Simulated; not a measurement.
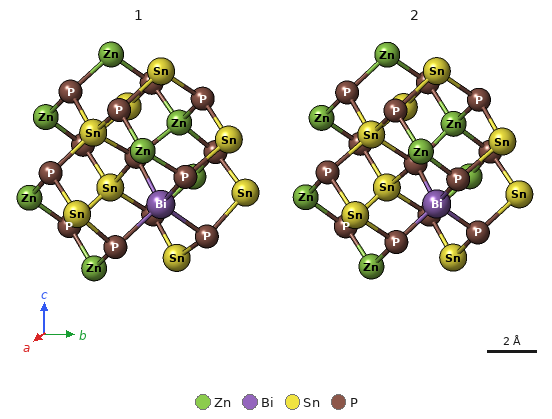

Two geometries of a defect cell of composition Zn15BiSn16P32 (cell charge +2), drawn at one scale. One is the start of a relaxation, the other its converged end. A ball-and-stick model of the atoms within 5.0 Å of the atom that moves most (axes of the cell of the calculation (origin shifted)), seen slightly off an axis.

These are results of DFT, PBEsol, PAW, plane waves, not measurements. Set-up: plane-wave cutoff 420 eV; k-point mesh 1 × 1 × 1; mesh shifted by (0.25, 0.25, 0.25); collinear spin; atoms relaxed in a fixed cell; force threshold 0.03 eV/Å; at most 80 steps.

### Which geometry has the lower energy?

Structure 1 is the relaxed one. The largest move is that of a P atom, 0.32 Å along [−2 −2 3]. Largest moves by element: P 0.32 Å, Zn 0.14 Å, Sn 0.13 Å, Bi 0.03 Å. The lattice vectors keep their values. Some distances before and after: Bi–P 2.353 → 2.671 Å, Bi–P 2.376 → 2.676 Å, P–Zn 2.417 → 2.336 Å, P–Sn 2.455 → 2.520 Å. Bond angles that change, for instance: P–Zn–P 110.5° → 100.7°, Zn–P–Sn 107.5° → 116.6°, Bi–P–Sn 110.5° → 102.0°. The energy falls by 2.641 eV per cell of the calculation in 4 geometry steps. The largest force component goes from 2.7 to 0.0099 eV/Å.

Limits of the set-up: the cell is charged, on a uniform background, and energies carry no finite-size correction.

The PBEsol relaxation behind this (64 atoms in its input) took 12 s (wall time) on one NVIDIA GB300 GPU, with 8 threads of Arm Neoverse V2. Launch command: `dft run in.yaml --threads 8 --pin off --max-ram 118750MiB --runs-dir r --events-out ev --progress --plain --backend cuda --devices 0,`. The host was shared, and the program was a development build.
